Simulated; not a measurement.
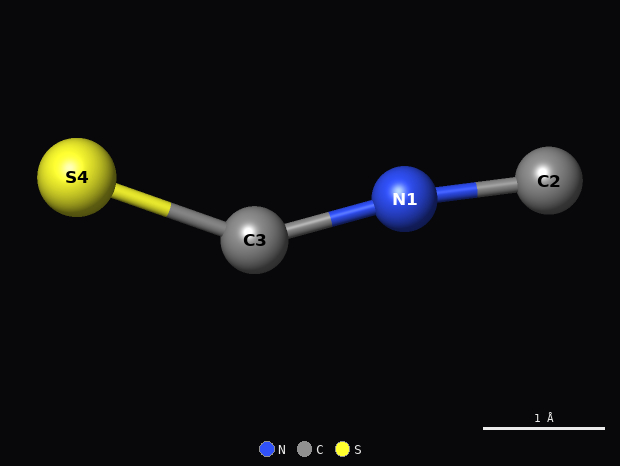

The view is orthographic, and the bar gives the scale. The species is neutral and a spin doublet. The computed structure is the end point of a PBE-D4/def2-SVP optimisation. No frequency run is at hand to confirm it as a minimum.

Reconstruct the coordinates (Å) as seen: x to the right, y up, z towards the viewer, origin at the mean of the atomic positions.

```xyz
4
C2NS
N    0.69   0.00  -0.11
C    1.88   0.15  -0.29
C   -0.55  -0.34   0.06
S   -2.02   0.18   0.34
```

Cost: the calculation behind this (4 atoms in its input) took 12 s of wall time on 2 threads of Arm Neoverse V2. The host was shared, so the time is rough. The program was a development build.
